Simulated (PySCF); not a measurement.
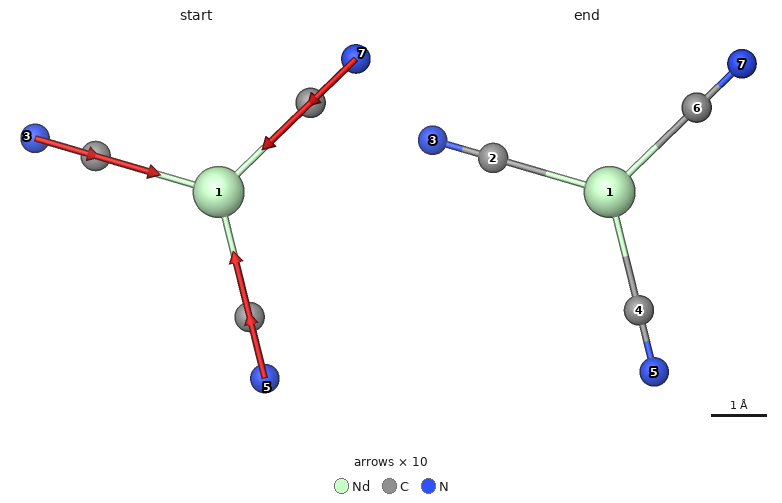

The structure of NdC₃N₃ (charge +1) before (left) and after (right) a relaxation, at one scale. The red arrows give the displacements, magnified 10 times.

A ball-and-stick model, seen face on.

Computed with RKS PBE0, Nd lcecp-2-SVP with ECP48, C def2-SVP, N def2-SVP; non-relativistic Hamiltonian with scalar-relativistic core potentials; density fitting in PySCF. (symmetry kept (D3h))

What changed between the two?

Answer. The largest moves after the best rigid fit, 0.13 Å, are those of C2, N3, C4, N5, C6 and N7. Largest moves by element: N 0.13 Å, C 0.13 Å. Nd stays in place. Near-neighbour distances that change, for instance: Nd1–C2 2.377 → 2.250 Å. The energy falls by 34.3 kJ/mol in 5 geometry steps. Largest force component: 1.7 eV/Å at the start, 0.0036 eV/Å at the end. The run took 31 s on 2 threads of Arm Neoverse V1, on a shared host, peak memory 0.92 GiB.
